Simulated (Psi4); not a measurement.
**Run report: AlH2I, single-point calculation**

- system: AlH2I, SMILES [AlH2][I]
- method: CCSD(T)/def2-TZVPP, RHF, core potentials def2 (Psi4 1.11)

The geometry was optimised with PBE0/def2-TZVP.

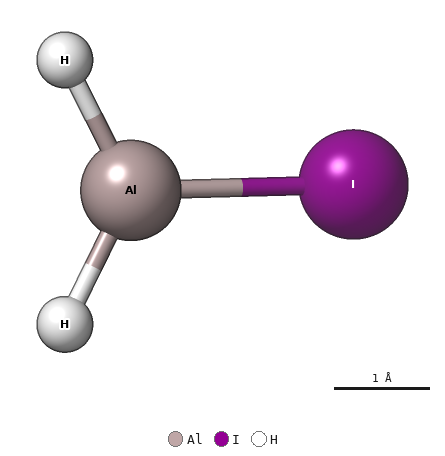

The input geometry (ball-and-stick view, seen at a tilt). Sticks mark near contacts.

**Input file (calc.py)**
```python
import psi4

psi4.set_memory(3300000000)
psi4.set_num_threads(2)
psi4.core.set_output_file('output.dat', False)

mol = psi4.geometry("""
0 1
Al
I 1 2.472138
H 1 1.576725 2 117.70038
H 1 1.576721 3 124.59677 2 179.9442
units angstrom
symmetry c1
""")

psi4.set_options({
    'basis': 'def2-TZVPP',
    'scf_type': 'df',
    'num_frozen_docc': 9,
    'cc_type': 'df',
})

result = psi4.energy("ccsd(t)", molecule=mol)
print(f'total energy {result:.8f} hartree = {result * 27.211386:.5f} eV')
```

Hardware: 2 threads of Intel Xeon @ 2.50GHz (Skylake/Cascade Lake), 176 GiB of memory available, shared host.

Launch command:
```bash
python calc.py
```

**Output**
```
For method 'CCSD(T)', SCF Algorithm Type (re)set to DISK_DF.

   => Loading Basis Set <=

    Name: DEF2-TZVPP
    Role: ORBITAL
    Keyword: BASIS

    !!!  WARNING: ECP capability is in beta. Please check occupations closely.  !!!

         ---------------------------------------------------------
                                   SCF
                              RHF Reference
                        2 Threads,   3147 MiB Core
         ---------------------------------------------------------

  ==> Geometry <==

    Molecular point group: c1
    Full point group: C1

    Geometry (in Angstrom), charge = 0, multiplicity = 1:

       Center              X                  Y                   Z               Mass
    ------------   -----------------  -----------------  -----------------  -----------------
         AL           0.000008171268    -0.000000229008    -2.002852073235    26.981538530000
         I            0.000008171268    -0.000000229008     0.469285926765   126.904471900000
         H            0.000008171268     1.396017174566    -2.735789406534     1.007825032230
         H           -0.001255851885    -1.395982207024    -2.735847183137     1.007825032230

  Running in c1 symmetry.

  Rotational constants: A =      4.29151  B =      0.11144  C =      0.10862 [cm^-1]
  Rotational constants: A = 128656.35713  B =   3340.93338  C =   3256.37231 [MHz]
  Nuclear repulsion =   86.052454958838098

  Charge       = 0
  Multiplicity = 1
  Electrons    = 40
  Nalpha       = 20
  Nbeta        = 20

  ==> Algorithm <==

  SCF Algorithm Type is DISK_DF.
  DIIS enabled.
  MOM disabled.
  Fractional occupation disabled.
  Guess Type is SAD.
  Energy threshold   = 1.00e-08
  Density threshold  = 1.00e-08
  Integral threshold = 1.00e-12

  ==> Primary Basis <==

  Basis Set: DEF2-TZVPP
    Blend: DEF2-TZVPP
    Number of shells: 42
    Number of basis functions: 120
    Number of Cartesian functions: 137
    Spherical Harmonics?: true
    Max angular momentum: 3

  Core potential: DEF2-TZVPP
    Number of shells: 4
    Number of ECP primitives: 29
    Number of ECP core electrons: 28
    Max angular momentum: 3

   => Loading Basis Set <=

    Name: (DEF2-TZVPP AUX)
    Role: JKFIT
    Keyword: DF_BASIS_SCF

  ==> Integral Setup <==

  ==> DiskDFJK: Density-Fitted J/K Matrices <==

    J tasked:                  Yes
    K tasked:                  Yes
    wK tasked:                  No
    Integrals threads:           2
    Memory [MiB]:             2360
    Algorithm:                Core
    Integral Cache:           SAVE
    Schwarz Cutoff:          1E-12
    Fitting Condition:       1E-10

   => Auxiliary Basis Set <=

  Basis Set: (DEF2-TZVPP AUX)
    Blend: DEF2-UNIVERSAL-JKFIT
    Number of shells: 96
    Number of basis functions: 382
    Number of Cartesian functions: 504
    Spherical Harmonics?: true
    Max angular momentum: 5

  Minimum eigenvalue in the overlap matrix is 4.4710763130E-03.
  Reciprocal condition number of the overlap matrix is 9.9634879017E-04.
    Using symmetric orthogonalization.

  ==> Pre-Iterations <==

  SCF Guess: Superposition of Atomic Densities via on-the-fly atomic UHF (no occupation information).

   -------------------------
    Irrep   Nso     Nmo
   -------------------------
     A        120     120
   -------------------------
    Total     120     120
   -------------------------

  ==> Iterations <==

                           Total Energy        Delta E     RMS |[F,P]|

   @DF-RHF iter SAD:  -536.42429077603879   -5.36424e+02   0.00000e+00
   @DF-RHF iter   1:  -539.69616977987027   -3.27188e+00   4.55545e-03 ADIIS/DIIS
   @DF-RHF iter   2:  -539.78337949497882   -8.72097e-02   2.26341e-03 ADIIS/DIIS
   @DF-RHF iter   3:  -539.80096203248013   -1.75825e-02   1.35238e-04 ADIIS/DIIS
   @DF-RHF iter   4:  -539.80131209373747   -3.50061e-04   3.75974e-05 DIIS
   @DF-RHF iter   5:  -539.80134587487180   -3.37811e-05   9.36807e-06 DIIS
   @DF-RHF iter   6:  -539.80134749976742   -1.62490e-06   2.53940e-06 DIIS
   @DF-RHF iter   7:  -539.80134769502365   -1.95256e-07   1.19598e-06 DIIS
   @DF-RHF iter   8:  -539.80134772176962   -2.67460e-08   4.13180e-07 DIIS
   @DF-RHF iter   9:  -539.80134772660392   -4.83431e-09   8.37622e-08 DIIS
   @DF-RHF iter  10:  -539.80134772677729   -1.73372e-10   1.37590e-08 DIIS
   @DF-RHF iter  11:  -539.80134772678298   -5.68434e-12   2.72123e-09 DIIS
  Energy and wave function converged.

  ==> Post-Iterations <==

    Orbital Energies [Eh]
    ---------------------

    Doubly Occupied:

       1A    -58.515354     2A     -7.726961     3A     -5.577532
       4A     -5.574507     5A     -5.573446     6A     -4.928941
       7A     -3.244151     8A     -3.242478     9A     -3.241179
      10A     -2.272730    11A     -2.271114    12A     -2.269955
      13A     -2.266563    14A     -2.266492    15A     -0.888993
      16A     -0.570383    17A     -0.458768    18A     -0.427298
      19A     -0.383567    20A     -0.373600

    Virtual:

      21A      0.029930    22A      0.095914    23A      0.125372
      24A      0.164124    25A      0.185798    26A      0.230950
      27A      0.232542    28A      0.234137    29A      0.240220
      30A      0.253302    31A      0.288777    32A      0.299857
      33A      0.321376    34A      0.334054    35A      0.383051
      36A      0.411147    37A      0.416448    38A      0.428992
      39A      0.508597    40A      0.522109    41A      0.536362
      42A      0.598788    43A      0.628739    44A      0.804036
      45A      0.813446    46A      0.822630    47A      0.834781
      48A      0.853785    49A      0.860388    50A      0.892502
      51A      0.913752    52A      0.960418    53A      0.976443
      54A      1.007330    55A      1.032269    56A      1.074917
      57A      1.128575    58A      1.142220    59A      1.157426
      60A      1.164299    61A      1.231762    62A      1.253843
      63A      1.272694    64A      1.318900    65A      1.334843
      66A      1.341444    67A      1.444525    68A      1.466012
      69A      1.561158    70A      1.583691    71A      1.666337
      72A      1.674698    73A      1.701998    74A      1.720247
      75A      1.741844    76A      1.819194    77A      1.845002
      78A      2.160912    79A      2.198323    80A      2.505403
      81A      2.903552    82A      3.035925    83A      3.377452
      84A      3.392973    85A      3.445411    86A      3.483019
      87A      3.483518    88A      3.492077    89A      3.493677
      90A      3.500004    91A      3.543648    92A      3.569696
      93A      3.607370    94A      3.620840    95A      3.628402
      96A      3.636693    97A      3.703058    98A      3.763012
      99A      3.794831   100A      3.909949   101A      3.927802
     102A      3.957980   103A      4.109298   104A      4.212040
     105A      4.231642   106A      4.272576   107A      4.275298
     108A      4.506396   109A      4.691560   110A      4.784759
     111A      4.855946   112A      8.549320   113A      9.848606
     114A     10.184787   115A     10.193283   116A     35.212723
     117A     35.226943   118A     35.337400   119A     43.536824
     120A    118.703416

    Final Occupation by Irrep:
              A
    DOCC [    20 ]
    NA   [    20 ]
    NB   [    20 ]

  @DF-RHF Final Energy:  -539.80134772678298

   => Energetics <=

    Nuclear Repulsion Energy =             86.0524549588380978
    One-Electron Energy =               -1027.5595797559467428
    Two-Electron Energy =                 401.7057770703256097
    Total Energy =                       -539.8013477267829785

Computation Completed

Properties will be evaluated at   0.000000,   0.000000,   0.000000 [a0]

Properties computed using the SCF density matrix

 Multipole Moments:

 ------------------------------------------------------------------------------------
     Multipole            Electronic (a.u.)      Nuclear  (a.u.)        Total (a.u.)
 ------------------------------------------------------------------------------------

 L = 1.  Multiply by 2.5417464519 to convert [e a0] to [Debye]
 Dipole X            :          0.0025153           -0.0017710            0.0007443
 Dipole Y            :         -0.0000700            0.0000496           -0.0000204
 Dipole Z            :         36.8679112          -37.3722923           -0.5043810
 Magnitude           :                                                    0.5043816

 ------------------------------------------------------------------------------------

	total time  =          2 seconds =       0.03 minutes
  Constructing Basis Sets for FNOCC...

   => Loading Basis Set <=

    Name: (DEF2-TZVPP AUX)
    Role: JKFIT
    Keyword: DF_BASIS_SCF

   => Loading Basis Set <=

    Name: (DEF2-TZVPP AUX)
    Role: RIFIT
    Keyword: DF_BASIS_CC

        *******************************************************
        *                                                     *
        *                       DF-CCSD                       *
        *                 Density-fitted CCSD                 *
        *                                                     *
        *                                                     *
        *******************************************************

  ==> 3-index integrals <==

 => Primary Basis Set <=

  Basis Set: DEF2-TZVPP
    Blend: DEF2-TZVPP
    Number of shells: 42
    Number of basis functions: 120
    Number of Cartesian functions: 137
    Spherical Harmonics?: true
    Max angular momentum: 3

  Core potential: DEF2-TZVPP
    Number of shells: 4
    Number of ECP primitives: 29
    Number of ECP core electrons: 28
    Max angular momentum: 3

 => Auxiliary Basis Set <=

  Basis Set: (DEF2-TZVPP AUX)
    Blend: DEF2-TZVPP-RI
    Number of shells: 91
    Number of basis functions: 367
    Number of Cartesian functions: 491
    Spherical Harmonics?: true
    Max angular momentum: 5

  DFTensor Memory: Qso construction needs 0.080 GiB; user supplied 2.920 GiB.
    Number of auxiliary functions:         367

  ==> Memory <==

        Total memory available:              3.073 [GiB]
        CCSD memory requirements:            0.101 [GiB]
            3-index integrals:               0.032 [GiB]
            CCSD intermediates:              0.069 [GiB]
        (T) algorithm:                       0.019 [GiB] (low-memory)

  ==> Input parameters <==

        Freeze core orbitals?                 yes
        Use frozen natural orbitals?           no
        r_convergence:                  1.000e-07
        e_convergence:                  1.000e-06
        Number of DIIS vectors:                 8
        Number of frozen core orbitals:         9
        Number of active occupied orbitals:    11
        Number of active virtual orbitals:    100
        Number of frozen virtual orbitals:      0

  Begin singles and doubles coupled cluster iterations

   Iter  DIIS          Energy       d(Energy)          |d(T)|     time
      0   0 1   -0.5767192808   -0.5767192808    0.3306811958        1
      1   1 1   -0.5484466786    0.0282726022    0.0620213043        1
      2   2 1   -0.5633617539   -0.0149150753    0.0202042450        1
      3   3 1   -0.5648310536   -0.0014692997    0.0075586737        1
      4   4 1   -0.5645153423    0.0003157113    0.0020449158        2
      5   5 1   -0.5645998746   -0.0000845323    0.0009768303        1
      6   6 1   -0.5646151815   -0.0000153069    0.0002760899        1
      7   7 1   -0.5646059794    0.0000092021    0.0000916589        1
      8   8 1   -0.5646066106   -0.0000006312    0.0000331617        1
      9   8 2   -0.5646075117   -0.0000009011    0.0000106444        1
     10   8 3   -0.5646070185    0.0000004932    0.0000032549        2
     11   8 4   -0.5646071510   -0.0000001325    0.0000010428        1
     12   8 5   -0.5646071782   -0.0000000272    0.0000003104        1
     13   8 6   -0.5646071854   -0.0000000072    0.0000001055        1
     14   8 7   -0.5646071876   -0.0000000022    0.0000000358        1

  CCSD iterations converged!

        T1 diagnostic:                        0.007882605543
        D1 diagnostic:                        0.021310505994

        OS MP2 correlation energy:           -0.384682544118
        SS MP2 correlation energy:           -0.192036736684
        MP2 correlation energy:              -0.576719280802
      * MP2 total energy:                  -540.378067007585

        OS CCSD correlation energy:          -0.395571877910
        SS CCSD correlation energy:          -0.169035309683
        CCSD correlation energy:             -0.564607187593
      * CCSD total energy:                 -540.365954914376

  Total time for CCSD iterations:      47.60 s (user)
                                        2.53 s (system)
                                          17 s (total)

  Time per iteration:                   3.40 s (user)
                                        0.18 s (system)
                                        1.21 s (total)

	total time  =         18 seconds =       0.30 minutes

        *******************************************************
        *                                                     *
        *                      CCSD(T)                        *
        *                                                     *
        *******************************************************

        Using low-memory algorithm.

        num_threads:                      2
        available memory:        3147.13 mb
        memory requirements:       19.59 mb

        Number of abc combinations: 171700

        Computing (T) correction...

        % complete  total time
              10.0         1 s
              20.0         3 s
              30.0         4 s
              40.0         5 s
              50.0         7 s
              60.0         8 s
              70.0         9 s
              80.0        11 s
              90.0        13 s

        (T) energy                            -0.012309428123

        CCSD(T) correlation energy            -0.576916615715
      * CCSD(T) total energy                -540.378264342498

	total time  =         14 seconds =       0.23 minutes

	total time  =         14 seconds =       0.23 minutes
```

**Standard output**
```
total energy -540.37826434 hartree = -14704.44154 eV
```

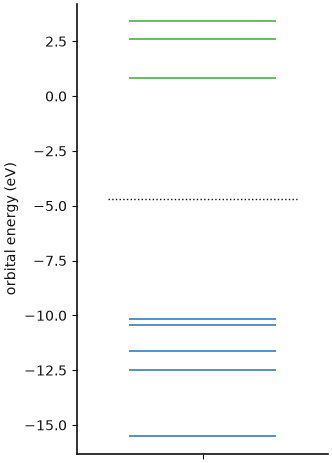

Orbital energies near the frontier (SCF reference); the dotted line parts filled from empty levels, and levels within 0.02 eV of each other stand side by side. Highest filled −10.17 eV, lowest empty 0.81 eV, 10.98 eV apart.

**Results in brief**

| quantity | value |
| --- | --- |
| outcome | converged |
| total energy | −540.378264 hartree |
| SCF energy | −539.801348 hartree |
| MP2 energy | −540.378067 hartree |
| CCSD energy | −540.365955 hartree |
| correlation energy | −0.576917 hartree |
| (T) correction | −0.012309 hartree |
| basis functions | 120 |
| T1 diagnostic | 0.008 |
| HOMO of the SCF reference | −10.17 eV |
| LUMO of the SCF reference | 0.81 eV |
| wall time | 37 s (CPU time 1.9 min) |
| peak memory | 0.34 GiB |
